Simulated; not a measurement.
## A GaAs/AlAs heterostructure: alignment and tunnelling

Aim: the band alignment of GaAs/AlAs and what a thin layer of the second crystal passes. The lead is GaAs zinc blende(111) and the layer set into it AlAs zinc blende(111), on a common net of side 4.066 Å (+0.0 % and +0.4 % against typed lattice constants near PBE's). Layer spacings come from each crystal relaxed along the normal on that net, and the joins take bond lengths estimated from both crystals. The first steps treat the bulk crystals alone. A measured valence offset exists (0.57 eV, GaAs higher) and is compared at the end.

Program: an electronic-structure code. Level of theory: PBE DFT, plane waves, PAW files, in the first sound run; inputs show where later runs differ. Results are calculated unless marked as measured.

**1. Set-up**

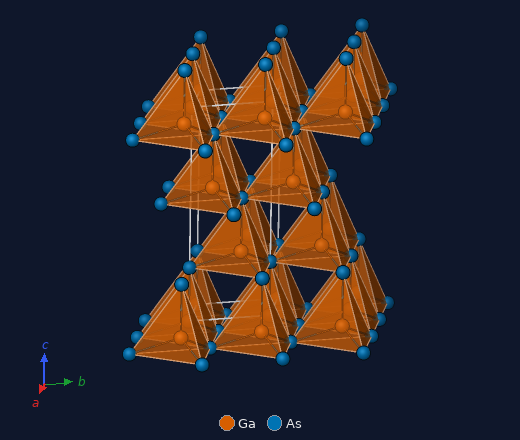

The starting structure, seen slightly off an axis (gallium orange, arsenic blue). 2×2×1 cells are drawn. Some periodic images of atoms are drawn too.

**2. Relaxing along the normal, strain 0, crystal GaAs zinc blende(111)**

The crystal is held to the common net and relaxed along the normal.

input.yaml reads:

```yaml
crystal:
  lattice:
    - [4.066, 0.0, 0.0]
    - [-2.033, 3.5212592918, 0.0]
    - [0.0, 0.0, 9.9590589381]
  atoms:
    - { symbol: Ga, position: [0.0, 0.0, 0.0] }
    - { symbol: As, position: [0.0, 0.0, 0.25] }
    - { symbol: Ga, position: [0.3333333333, 0.6666666667, 0.3333333333] }
    - { symbol: As, position: [0.3333333333, 0.6666666667, 0.5833333333] }
    - { symbol: Ga, position: [0.6666666667, 0.3333333333, 0.6666666667] }
    - { symbol: As, position: [0.6666666667, 0.3333333333, 0.9166666667] }
kpoints:
  mp_grid: { grid: [6, 6, 4] }
scf:
  occupations: { method: fixed }
  max_iter: 120
hamiltonian:
  xc: pbe
output: {}
relax:
  f_tol: 0.01
  max_steps: 40
  cell: { fix: [a, b, angles] }
```

On the command line:

```sh
$ dft run input.yaml --threads 4 --pin off --max-ram 16384MiB --backend cpu --events-out ev --progress --plain --runs-dir out
```

Numbers of over 12 decimals in the logs are rounded to 6 here.

Log:

```text
Engine: dft, aarch64-unknown-linux-gnu
Pseudopotentials: kind: paw
Pseudopotential: Ga, paw, valence charge 13, recommended cutoff 420 eV (normal), Ga.paw
Pseudopotential: As, paw, valence charge 15, recommended cutoff 420 eV (normal), As.paw
Functional definition: PBE
  parameter kappa = 0.804
  parameter beta = 0.066725
  exchange = pbe_x(kappa = kappa, mu = beta*pi^2/3)
  correlation = pbe_c(beta = beta)
Crystal: 6 atoms, lattice volume = 142.588 Å³
Basis set: ecut = 420 eV, 2793 PW (Γ), exchange–correlation on 60×60×144 points (8 copies of the dense FFT grid, shifted against one another)
Bands: 51, of which v1, the nominal top of the filled ones, is band 42 counted from 1 (41 counted from 0)
Symmetry: 18 space group operations
Space group: R3m (ITA 160), of the structure as read, at distance tolerance 5.2e-5 Å
k-points: 24 of 144 (time reversal used)
Non-local potential: Ga, projectors of the file, l = 0: 2, l = 1: 2, l = 2: 3, l = 3: 1
Non-local potential: As, projectors of the file, l = 0: 2, l = 1: 2, l = 2: 3, l = 3: 1
PAW form: soft (Blöchl's): semilocal exchange-correlation on the pseudo side does not see the compensation charge
PAW one-centre angular grid: Ga, 590 points (default); XC on 64 Gauss nodes
PAW one-centre angular grid: As, 590 points (default); XC on 64 Gauss nodes
Initial density: superposition of atomic densities (neutral atoms: chi_scale 0, normalization atom), corrected by the library's trained network
Initial wavefunctions: pseudopotential atomic-orbital guess
Functional: x = pbe(κ = 0.804, μ = 0.219515), c = pbe(β = 0.066725)
SCF iter   1: F=—  HF=-25919.549155 eV  |F-HF|=—  |Δ(HF+E_count)|=         —  Δρ=1.73e-3  dr2=7.34e-3  ethr=1.77e-3  ⟨swp⟩=4.9  Hψ=3727  notcnv=0  defer=151
preconditioner: auto → Resta (q_TF=auto, 2.498 Å⁻¹)  ε∞=3.5  [insulator: Δε(μ)=0.133 eV  Ē_g=14.474 eV  n_scr=36 (ndim 8)  ℏωp=22.9 eV  f_vac=0.104  ε∞_Penn≈3.5]
SCF iter   2: F=—  HF=-25919.545122 eV  |F-HF|=—  |Δ(HF+E_count)|=   4.03e-3  Δρ=9.69e-4  dr2=1.99e-3  ethr=8.74e-6  ⟨swp⟩=2.0  Hψ=2119  notcnv=0  defer=161
SCF iter   3: F=—  HF=-25919.544910 eV  |F-HF|=—  |Δ(HF+E_count)|=   2.11e-4  Δρ=4.64e-4  dr2=4.80e-4  ethr=2.37e-6  ⟨swp⟩=2.0  Hψ=1843  notcnv=0  defer=137
automatic band count: iteration 3 solves 50 bands in place of 51: the levels show a gap, and the empty bands left out lie too high to hold charge; the band table lists the bands solved (type scf.n_extra_bands for more)
SCF iter   4: F=—  HF=-25919.544909 eV  |F-HF|=—  |Δ(HF+E_count)|=   1.18e-6  Δρ=1.87e-4  dr2=7.03e-5  ethr=5.71e-7  ⟨swp⟩=2.0  Hψ=1816  notcnv=0  defer=132
SCF iter   5: F=—  HF=-25919.544963 eV  |F-HF|=—  |Δ(HF+E_count)|=   5.35e-5  Δρ=5.70e-5  dr2=5.22e-6  ethr=8.37e-8  ⟨swp⟩=2.0  Hψ=1788  notcnv=0  defer=60
SCF iter   6: F=—  HF=-25919.544969 eV  |F-HF|=—  |Δ(HF+E_count)|=   5.74e-6  Δρ=1.42e-5  dr2=2.19e-7  ethr=6.22e-9  ⟨swp⟩=2.8  Hψ=2100  notcnv=0  defer=63
SCF iter   7: F=-25919.544969 eV  HF=-25919.544969 eV  |F-HF|=2.40e-8  |Δ(HF+E_count)|=   3.02e-7  Δρ=4.74e-6  dr2=2.81e-8  ethr=1.19e-10  ⟨swp⟩=4.0  Hψ=4320  notcnv=0
SCF 1 converged in 7 iterations: F = -25919.544969 eV  dr2 = 2.81e-8
  greatest PAW one-centre occupation: 0.999 electrons in one spin orbital (limit 2), on the As atom at site 5 (counted from 0), in its partial waves of l = 2
relax step   1: F+E_penalty+E_count = -25919.54496884 eV  Δ(F+E_penalty+E_count) = +0.000e0 eV  max|allowed force component| = 6.231e-3 eV/Å  Δτ_max = 0.0000 Å  P = -0.166 GPa  Ω = 142.588 Å³  fix = [a, b, alpha, beta, gamma]  reactions: a -0.115, b -0.115 GPa  (7 SCF iters, dr2 threshold 1.00e-7 eV, accepted)
Crystal: 6 atoms, lattice volume = 142.224 Å³
Initial density: handed on by an earlier stage of this run
Initial wavefunctions: those handed on with the density
iter 1 solved again at ethr=5.37e-8 eV; its pass at ethr=3.10e-3 eV (dr2=4.51e-5 eV) is discarded
SCF iter   1: F=—  HF=-25919.545331 eV  |F-HF|=—  |Δ(HF+E_count)|=         —  Δρ=2.45e-4  dr2=5.54e-5  ethr=5.37e-8  ⟨swp⟩=2.2  Hψ=4483  notcnv=0  defer=88
automatic band count: iteration 1 solves 48 bands in place of 51: the levels show a gap, and the empty bands left out lie too high to hold charge; the band table lists the bands solved (type scf.n_extra_bands for more)
preconditioner: auto → Resta (q_TF=auto, 2.499 Å⁻¹)  ε∞=3.8  [insulator: Δε(μ)=0.146 eV  Ē_g=13.647 eV  n_scr=36 (ndim 8)  ℏωp=22.9 eV  f_vac=0.093  ε∞_Penn≈3.8]
SCF iter   2: F=—  HF=-25919.545322 eV  |F-HF|=—  |Δ(HF+E_count)|=   9.29e-6  Δρ=1.33e-4  dr2=1.93e-5  ethr=5.37e-8  ⟨swp⟩=1.3  Hψ=1131  notcnv=0  defer=88
SCF iter   3: F=—  HF=-25919.545318 eV  |F-HF|=—  |Δ(HF+E_count)|=   3.44e-6  Δρ=1.66e-5  dr2=6.18e-7  ethr=2.30e-8  ⟨swp⟩=2.0  Hψ=1402  notcnv=0  defer=88
SCF iter   4: F=-25919.545318 eV  HF=-25919.545318 eV  |F-HF|=7.40e-8  |Δ(HF+E_count)|=   3.66e-8  Δρ=9.99e-6  dr2=1.45e-7  ethr=2.17e-10  ⟨swp⟩=4.0  Hψ=4271  notcnv=0
SCF 2 converged in 4 iterations: F = -25919.545318 eV  dr2 = 1.45e-7
relax step   2: F+E_penalty+E_count = -25919.54531822 eV  Δ(F+E_penalty+E_count) = -3.494e-4 eV  max|allowed force component| = 8.083e-3 eV/Å  Δτ_max = 0.0019 Å  P = -0.010 GPa  Ω = 142.224 Å³  energy of the carried Pulay correction = +7.311e-5 eV  fix = [a, b, alpha, beta, gamma]  reactions: a -0.024, b -0.024 GPa  (4 SCF iters, dr2 threshold 1.82e-7 eV, accepted)
Initial wavefunctions: pseudopotential atomic-orbital guess (no wavefunctions were taken with the density)
iter 1 solved again at ethr=1.99e-7 eV; its pass at ethr=3.10e-3 eV (dr2=1.68e-4 eV) is discarded
SCF iter   1: F=—  HF=-25919.545238 eV  |F-HF|=—  |Δ(HF+E_count)|=         —  Δρ=1.18e-5  dr2=1.65e-7  ethr=1.99e-7  ⟨swp⟩=2.0  Hψ=6193  notcnv=0  defer=163
preconditioner: auto → Resta (q_TF=auto, 2.499 Å⁻¹)  ε∞=3.5  [insulator: Δε(μ)=0.144 eV  Ē_g=14.475 eV  n_scr=36 (ndim 8)  ℏωp=22.9 eV  f_vac=0.094  ε∞_Penn≈3.5]
SCF iter   2: F=—  HF=-25919.545238 eV  |F-HF|=—  |Δ(HF+E_count)|=   3.12e-7  Δρ=6.15e-6  dr2=7.21e-8  ethr=1.96e-10  ⟨swp⟩=2.5  Hψ=2124  notcnv=0  defer=118
SCF iter   3: F=—  HF=-25919.545238 eV  |F-HF|=—  |Δ(HF+E_count)|=   7.76e-8  Δρ=3.98e-6  dr2=1.87e-8  ethr=8.58e-11  ⟨swp⟩=2.0  Hψ=1788  notcnv=0  defer=118
SCF iter   4: F=—  HF=-25919.545238 eV  |F-HF|=—  |Δ(HF+E_count)|=   8.43e-9  Δρ=8.80e-7  dr2=1.37e-9  ethr=2.22e-11  ⟨swp⟩=2.0  Hψ=1788  notcnv=0  defer=118
SCF iter   5: F=—  HF=-25919.545238 eV  |F-HF|=—  |Δ(HF+E_count)|=   2.55e-9  Δρ=3.44e-7  dr2=1.08e-10  ethr=1.63e-12  ⟨swp⟩=2.0  Hψ=2148  notcnv=0  defer=118
SCF iter   6: F=-25919.545238 eV  HF=-25919.545238 eV  |F-HF|=7.28e-12  |Δ(HF+E_count)|=  2.73e-10  Δρ=1.03e-7  dr2=1.03e-11  ethr=1.00e-12  ⟨swp⟩=4.0  Hψ=4332  notcnv=0
SCF 3 converged in 6 iterations: F = -25919.545238 eV  dr2 = 1.03e-11
relax step   3: F+E_penalty+E_count = -25919.54523816 eV  Δ(F+E_penalty+E_count) = +8.007e-5 eV  max|allowed force component| = 8.067e-3 eV/Å  Δτ_max = 0.0000 Å  P = -0.010 GPa  Ω = 142.224 Å³  fix = [a, b, alpha, beta, gamma]  reactions: a -0.024, b -0.024 GPa  stress off target by 1.78e-2 GPa on what of the cell is left free  SCF on the basis re-selected at this cell (its energy is not comparable with the rows above)  (6 SCF iters)
basis re-selected at this cell: Δ(F+E_penalty+E_count) = +8.007e-5 eV, ΔP = -0.000 GPa vs the last step (what re-selecting the basis moved, of the pressure what is left beyond the Pulay correction that the steps carried, after the strain that the cell walked since its last selection, with what the two solves' SCF thresholds leave and, on support functions, any second-order correction that the steps lacked; it is no m [...]
SCF converged after 6 iterations
Free energy (F): -25919.545238 eV
Harris-Foulkes:  -25919.545238 eV  (|F-HF|=7.28e-12)
Internal energy: -25919.545238 eV  (E = F + TS)
E sigma→0 (E₀):  -25919.545238 eV
Fermi energy:    7.563297 eV
--- Per-component energies (eV) ---
  E_band       = -981.859360
  E_kinetic    = 654.649403
  E_local      = -11956.110027  (includes V_loc(G=0)·N_el)
  E_nonlocal   = -737.153138
  E_hartree    = 6003.298295
  E_xc         = -443.451988
  E_vxc        = -409.839303  (∫ρ·V_xc dr)
  E_paw        = -11473.499518  (= ΣΔE_a)
  E_vpaw       = -540.002335  (= ΣTr[D̂ρ^β])
  E_aug_tail   = -0.000325  (compensation charges beyond the density's cutoff)
  E_ewald      = -7967.277939
  E_smearing   = -0.000000  (= −TS)
  E_closure    = 0.000000  (closes the sum)
  Σ components = -25919.545238   (vs F -25919.545238, Δ=0.00e0)
--- Forces (eV/Å), atoms counted from 1 ---
  atom   1  Ga     0.00000000    -0.00000000     0.00806700
  atom   2  As    -0.00000000     0.00000000    -0.00806669
  atom   3  Ga    -0.00000000    -0.00000000     0.00806700
  atom   4  As    -0.00000000     0.00000000    -0.00806669
  atom   5  Ga    -0.00000000    -0.00000000     0.00806700
  atom   6  As     0.00000000     0.00000000    -0.00806669
  max |Σ_I F_I| component: 9.51e-7 eV/Å
--- Stress (GPa, compression-positive) ---
       -0.024325       0.000000       0.000000
        0.000000      -0.024325      -0.000000
        0.000000      -0.000000       0.017840
  P = ⅓ Tr σ = -0.0103 GPa (-0.103 kbar)
--- Relaxed structure (2 steps of the walk, 2 accepted, 1 SCFs on fresh bases) ---
  F+E_penalty+E_count = -25919.54523816 eV   max|allowed force component| = 8.067e-3 eV/Å   (the final SCF, on the basis selected at the relaxed cell)
  cell:  # Å, volume = 142.2238 Å³
    - [4.066000, 0, 0]
    - [-2.033000, 3.521259, 0]
    - [0, 0, 9.933608]
  atoms:
    - { symbol: Ga, position: [0, 0, -0.000192564] }
    - { symbol: As, position: [0, 0, 0.250193] }
    - { symbol: Ga, position: [0.333333, 0.666667, 0.333141] }
    - { symbol: As, position: [0.333333, 0.666667, 0.583526] }
    - { symbol: Ga, position: [0.666667, 0.333333, 0.666474] }
    - { symbol: As, position: [0.666667, 0.333333, 0.916859] }
```

Run time: 7.2 s. Hardware: 4 threads of Arm Neoverse V2, shared host; peak memory 0.52 GiB; 28 s of CPU time.

Relaxation path:

| step | energy less that of the first step (eV) | largest force component (eV/Å) | pressure (GPa) | volume (Å³) |
| --- | --- | --- | --- | --- |
| 1 | 0.0000 | 0.0062 | -0.17 | 142.59 |
| 2 | -0.0003 | 0.0081 | -0.01 | 142.22 |
| 3* | -0.0003 | 0.0081 | -0.01 | 142.22 |

Relaxation steps marked * repeat the geometry before them on a plane-wave basis chosen anew for their cell, so energy and pressure can jump there.

Forces are held to the 18 operations that the run works with; a distortion that breaks them can't arise in this run.

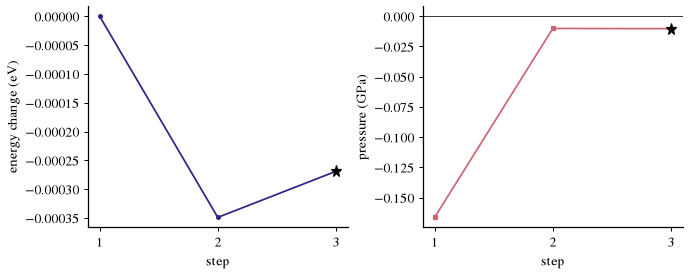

Energy and pressure along the relaxation. Stars mark steps on a basis chosen anew.

| cell as run | before | after | change |
| --- | --- | --- | --- |
| a (Å) | 4.066 | 4.066 | +0.0 % |
| b (Å) | 4.066 | 4.066 | +0.0 % |
| c (Å) | 9.959 | 9.934 | -0.3 % |
| volume (Å³/atom) | 23.76 | 23.70 | -0.3 % |

Final coordinates:

```xyz
6
Lattice="4.0660 0.0000 0.0000 -2.0330 3.5213 0.0000 0.0000 0.0000 9.9336" Properties=species:S:1:pos:R:3 pbc="T T T"
Ga    0.0000    0.0000   -0.0019
As    0.0000    0.0000    2.4853
Ga    0.0000    2.3475    3.3093
As    0.0000    2.3475    5.7965
Ga    2.0330    1.1738    6.6205
As    2.0330    1.1738    9.1077
```

This step gave:

- free energy: -25919.5452 eV
- Fermi energy: 7.563 eV
- pressure: -0.01027 GPa

**3. Band edges, strain 0, crystal GaAs zinc blende(111)**

The band edges of this cell are searched, off the mesh as well.

input.yaml reads:

```yaml
crystal:
  lattice:
    - [4.066, 0.0, 0.0]
    - [-2.033, 3.5212592918, 0.0]
    - [0.0, 0.0, 9.9336076777]
  atoms:
    - { symbol: Ga, position: [0.0, 0.0, -0.0001925643] }
    - { symbol: As, position: [0.0, 0.0, 0.2501925643] }
    - { symbol: Ga, position: [0.3333333333, 0.6666666667, 0.333140769] }
    - { symbol: As, position: [0.3333333333, 0.6666666667, 0.5835258976] }
    - { symbol: Ga, position: [0.6666666667, 0.3333333333, 0.6664741024] }
    - { symbol: As, position: [0.6666666667, 0.3333333333, 0.916859231] }
kpoints:
  mp_grid: { grid: [8, 8, 4] }
  band_path: { path: [VBM, CBM], npoints: 24 }
scf:
  occupations: { method: fixed }
  max_iter: 120
hamiltonian:
  xc: pbe
output:
  eigenvalues: true
checkpoint:
  write: GaAs.run
  compress: false
  write_wavefunctions: false
```

Log:

```text
[...]
Crystal: 6 atoms, lattice volume = 142.224 Å³
Basis set: ecut = 420 eV, 2793 PW (Γ)
Bands: 51, of which v1, the nominal top of the filled ones, is band 42 counted from 1 (41 counted from 0)
Symmetry: 18 space group operations
[...]
k-points: 35 of 256 (time reversal used)
[...]
SCF iter   1: F=—  HF=-25919.579046 eV  |F-HF|=—  |Δ(HF+E_count)|=         —  Δρ=1.85e-3  dr2=8.74e-3  ethr=1.77e-3  ⟨swp⟩=4.9  Hψ=5427  notcnv=0  defer=221
[...]
SCF iter   7: F=-25919.574539 eV  HF=-25919.574539 eV  |F-HF|=6.94e-8  |Δ(HF+E_count)|=   5.89e-7  Δρ=3.62e-6  dr2=1.46e-8  ethr=1.19e-10  ⟨swp⟩=9.0  Hψ=7216  notcnv=0
SCF 1 converged in 7 iterations: F = -25919.574539 eV  dr2 = 1.46e-8
[...]
NSCF: frozen V_eff on 34 k-points
[...]
SCF converged after 7 iterations
Free energy (F): -25919.574539 eV
[...]
Internal energy: -25919.574539 eV  (E = F + TS)
E sigma→0 (E₀):  -25919.574539 eV
Fermi energy:    7.560642 eV
[...]
--- Band table (eV; the first three rows and the last of 35) ---
  k-point 0: bands = [... 38 lower, 6.6664, 7.5356, 7.5356, 7.5606, 7.7052, 8.5994, 8.5994, 11.2623, ... 5 higher]
  k-point 1: bands = [... 38 lower, 6.9013, 6.9013, 7.4305, 7.4305, 8.4436, 8.6502, 8.8193, 11.4088, ... 5 higher]
  k-point 2: bands = [... 38 lower, 7.1813, 7.1813, 7.1813, 7.1813, 8.3891, 8.9665, 8.9665, 11.7793, ... 5 higher]
  k-point 34: bands = [... 38 lower, 4.5009, 5.0341, 5.0341, 5.7437, 10.4388, 11.0858, 11.0858, 11.7430, ... 5 higher]
```

Wall time 16 s (4 threads); peak memory 0.53 GiB; 63 s of CPU time.

This step gave:

- free energy: -25919.5745 eV
- Fermi energy: 7.561 eV
- gap on the k-mesh: 0.1445 eV
- gap on path: 0.1445 eV, by band count; negative where bands overlap
- edge places on path: 0, 0.002323 1/A along the path

The electronic bands at the labelled points (eV, zero at the Fermi level (highest filled level under fixed occupations); v1 is the highest filled band, c1 the lowest empty one):

| point | v4 | v3 | v2 | v1 | c1 | c2 | c3 | c4 |
| --- | --- | --- | --- | --- | --- | --- | --- | --- |
| VBM | -0.89 | -0.03 | -0.03 | 0.00 | 0.15 | 1.04 | 1.04 | 3.70 |
| CBM | -0.89 | -0.03 | -0.03 | 0.00 | 0.14 | 1.04 | 1.04 | 3.70 |

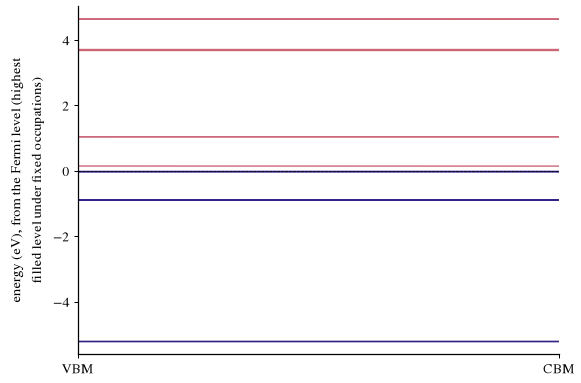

Electronic bands along the path; lines of filled and empty bands in two colours.

The searched edges give 0.145 eV, as on the mesh.

(Continued in part 2 of 4.)

[Logs are printed without paths, hosts, clocks, repeated set-up lines and the standing remarks that a program may print on its own settings, such as how far it seeks lower states.]

[Hosts, paths, dates, database ids (printed as entryN), source tags and the programs' standing remarks are cut or masked in the printed files.]
